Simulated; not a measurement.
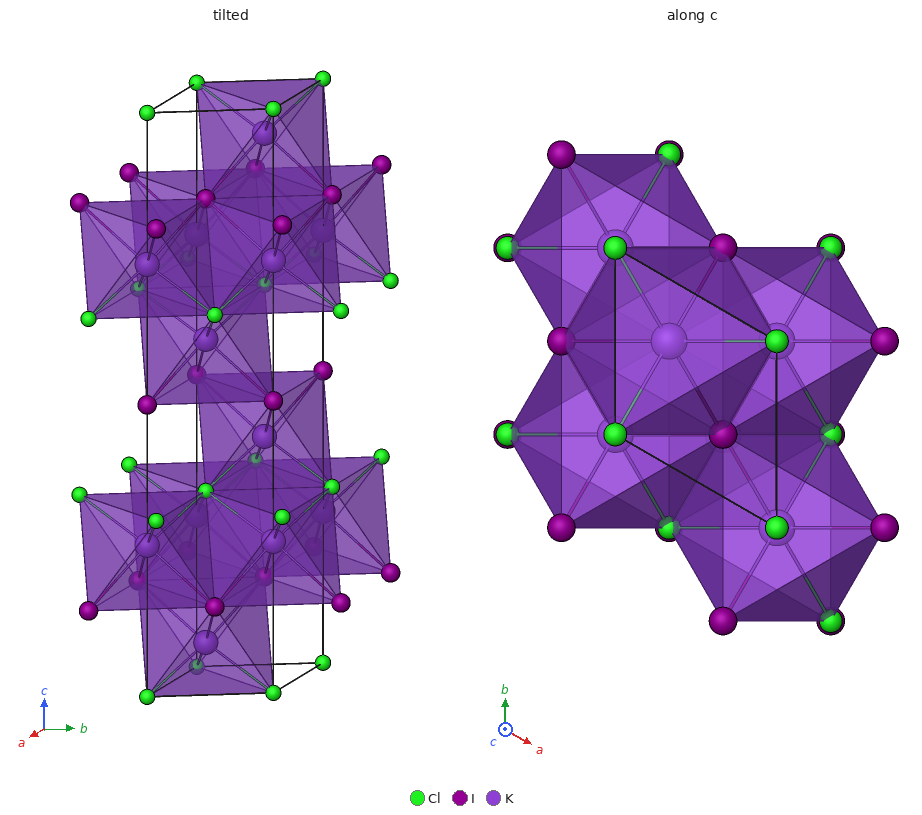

The figure gives a polyhedral picture of the atoms, viewed slightly off an axis and along the c axis. The box is the conventional unit cell; atoms on or close to its faces, edges and corners are drawn wherever they repeat. Some neighbours outside the box are added.

K$_{2}$ICl, space group R-3m (No. 166), a = 4.901 Å, b = 4.901 Å, c = 23.291 Å, α = 90.00°, β = 90.00°, γ = 120.00°. Provenance: a structure type filled with these elements by a generator (whether the compound takes this form wasn't checked). The cell was then strained or its atoms displaced on purpose. It went into a calculation with the program.

This one geometry was computed with an electronic-structure code (DFT, plane waves, PAW) at three levels of theory: r2SCAN, HSE06 and PBE. It was relaxed with r2SCAN and then strained.

How does the band gap change with the level of theory?

PBE: a gap of 3.75 eV, direct; r2SCAN: a gap of 4.33 eV, direct; HSE06: a gap of 4.75 eV, direct.

Collect the results in a table.

| level | cutoff (eV) | k-mesh of the run's cell | gap (eV) | pressure (GPa) |
| --- | --- | --- | --- | --- |
| r2SCAN | 500 | 6×6×6 | 4.33 | -1.0 |
| HSE06 | 420 | 4×4×4 | 4.75 | -0.6 |
| PBE | 420 | 6×6×6 | 3.75 | -0.4 |

Gaps are taken on the k-mesh, the band path or extra points of each run.

Wall time of the runs with 4 atoms in the input: PBE single point, 4.8 s; r2SCAN single point, 10 s; HSE06 single point, 2.7 min. They ran on 4 threads of Arm Neoverse N1. Launch command: `dft run input.yaml --threads 4 --pin off --max-ram 3686MiB --backend cpu --events-out ev --progress --plain --runs-dir out`. This isn't a like-for-like benchmark. The hosts were shared with other jobs. The program was a development build.
